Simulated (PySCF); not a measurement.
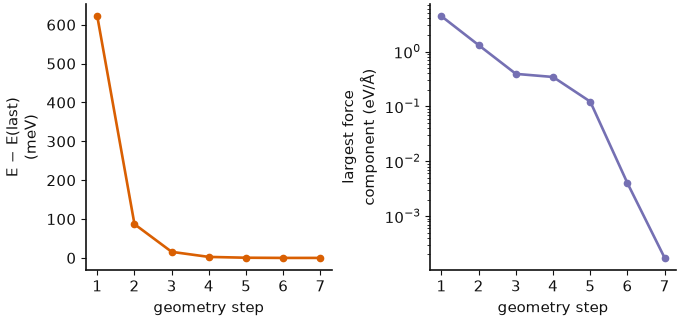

History of a geometry optimisation. The start has point group C2v, which is kept. A held symmetry can leave a saddle point.

- system: NbO2H molecule
- method: PySCF 2.14.0, RKS-based PBE0, Nb def2-TZVP with ECP28, O def2-TZVP, H def2-TZVP; non-relativistic Hamiltonian with scalar-relativistic core potentials; density fitting

> How did it end, and what did it gain?

The optimisation met its thresholds at geometry 7, counting the start as the first. The energy fell by about 620 meV from the first step to the last. The largest force component goes from about 4.4 eV/Å at the start to 1.7 × 10⁻⁴ eV/Å at the end.

> By which step was nine tenths of the energy gained?

By step 3 of 7.

The PySCF run behind this (4 atoms in its input) needed 9.9 s of wall time on 4 threads (processor not recorded).
